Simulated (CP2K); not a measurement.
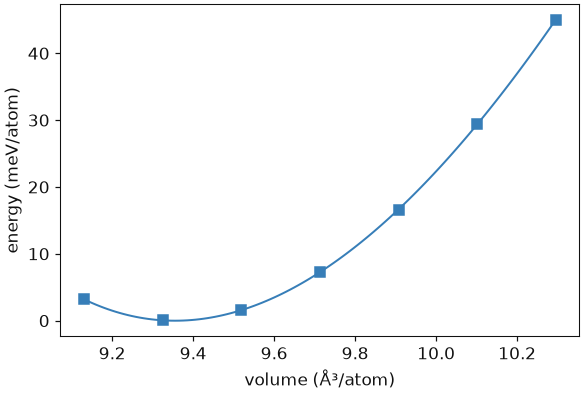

Plotted: energy against volume for ZnO, space group Pm-3m (No. 221) (cell built by us, not taken from a database).

The given structure:
```xyz
2
Lattice="2.6882 0.0000 0.0000 0.0000 2.6882 0.0000 0.0000 0.0000 2.6882" Properties=species:S:1:pos:R:3 pbc="T T T"
Zn    0.0000    0.0000    0.0000
O     1.3441    1.3441    1.3441
```

Method: DFT in Gaussian orbitals with a plane-wave density, no spin polarisation; energies at scaled volumes of the given cell, shape and fractions fixed, counted from the fit's minimum, third-order Birch-Murnaghan fit (CP2K 2026.2). Level: PBEsol.

k mesh 10×10×10; occupations Fermi–Dirac; smearing width 0.05 eV; potentials GTH PBE with UZH TZVP basis; density cutoff 8163 eV; program settings ngrids 4, basis sets Zn TZVP-MOLOPT-PBE-GTH-q12, basis sets O TZVP-MOLOPT-PBE-GTH-q6, cutoff ry 600 Ry, rel cutoff ry 60 Ry.

From this curve and the settings, what does the calculation give for the pressure at the same points?

The pressure falls from 4.67 GPa at volume 9.13 Å³/atom to −13.98 GPa at 10.30 Å³/atom, and changes sign near 9.36 Å³/atom.

| volume (Å³/atom) | pressure (GPa) |
| --- | --- |
| 9.13 | 4.67 |
| 9.32 | 0.59 |
| 9.52 | −3.03 |
| 9.71 | −6.25 |
| 9.91 | −9.11 |
| 10.10 | −11.73 |
| 10.30 | −13.98 |

The PBEsol equation of state behind this (2 atoms in its input) took 18 min on one thread of Arm Neoverse V2. The host was shared with other jobs.
